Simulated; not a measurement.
**AlBF2H4O2: density, localisation and related maps**

```xyz
10

B    -0.3083    0.3958    0.6352
O    -0.5021   -0.8548    1.1551
H    -0.6269   -1.5284    0.4776
F     1.2779    0.7513    0.5524
F    -0.7704    0.7024   -0.5880
O    -0.5591    1.4555    1.6649
Al    1.2222    2.0961    1.7823
H     1.8346    1.6759    3.1709
H     1.4115    3.4869    1.0790
H    -1.0776    1.1135    2.4054
```

Theory: RKS CAM-B3LYP/def2-SVP.

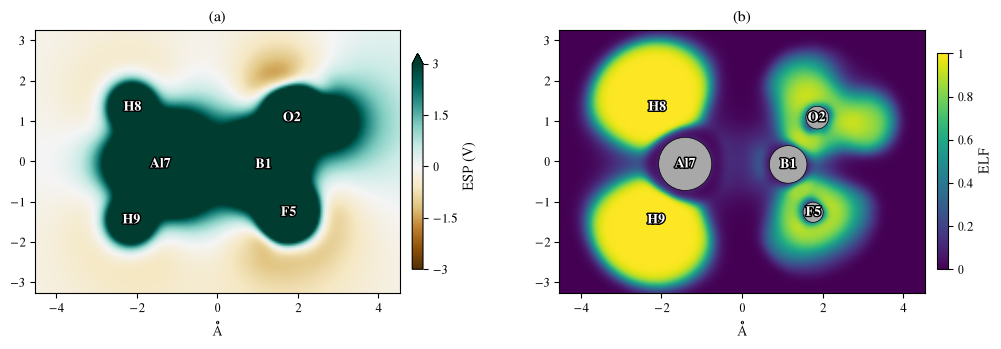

Figure 1. (a) molecular electrostatic potential; (b) ELF on the plane of atoms H8, Al7 and H9. Grey discs cover the atomic cores in the ELF map.

### Read the bonding off the picture.

- Atoms in the plane: B, O, F, Al and H.
- B–F (1.34 Å): the ELF peaks at about 0.85 between the atoms; a shared but strongly polarised pair.
- B–O (1.37 Å): the ELF peaks at about 0.90 between the atoms (a polar covalent bond).
- Al–H (1.57 Å): the ELF climbs to about 1 towards the hydrogen.
- The ELF also peaks beside F5 and O2, away from the bonds: lone-pair regions.
- In this plane, outside the dense part of the molecule, the potential is most negative (−1.5 V) near O2.

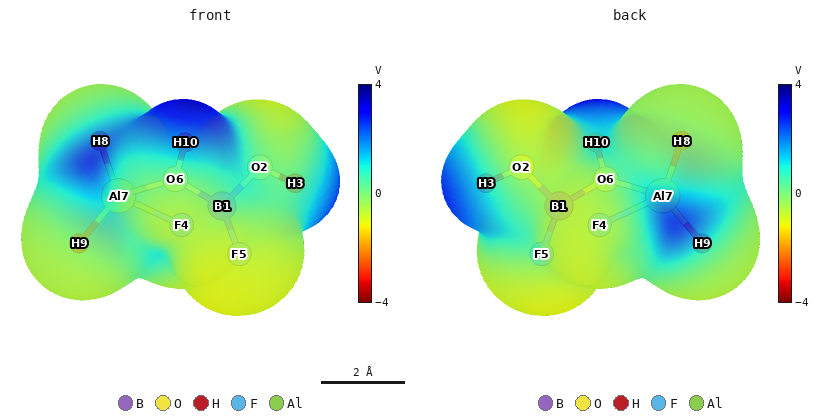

Figure 2. The electrostatic potential painted on the density surface at 0.002 e/bohr³, seen from the front and from behind; red is negative and blue positive.

### Describe the electrostatic potential map.

The most negative region (about −1.1 V, or −25 kcal/mol for a unit charge) lies over O2 and F5, the most positive (about +3.3 V, or +76 kcal/mol for a unit charge) over H10.

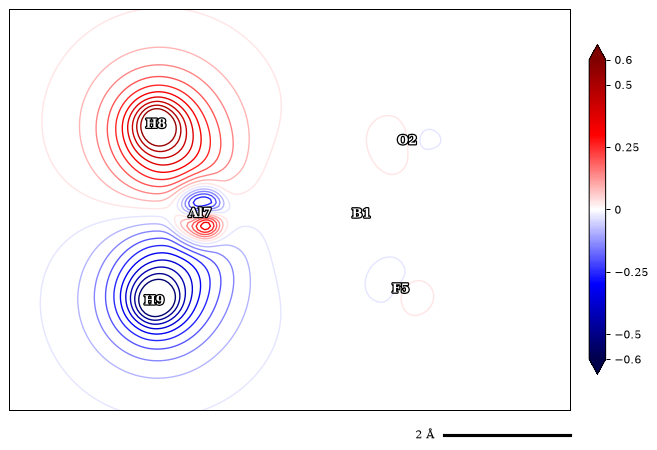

Figure 3. The HOMO on the plane of atoms H8, Al7 and H9 (values in Å⁻³ᐟ²; the overall sign is arbitrary).

### Where does this orbital lie, and at what energy?

Its weight (Hirshfeld) is mainly on Al7 (about 35 %), H9 (about 30 %) and H8 (about 30 %). Its energy is −9.81 eV.

Timing: the CAM-B3LYP/def2-SVP relaxation behind this (10 atoms in its input) needed 33 s on 4 threads of Arm Neoverse V2, with a peak memory of 0.28 GiB. Launch command: `dft run input.yaml --threads 4 --pin off --max-ram 5120MiB --backend cpu --events-out ev --progress --plain --runs-dir out`. The host was shared, so the time is rough. The program was a development build.
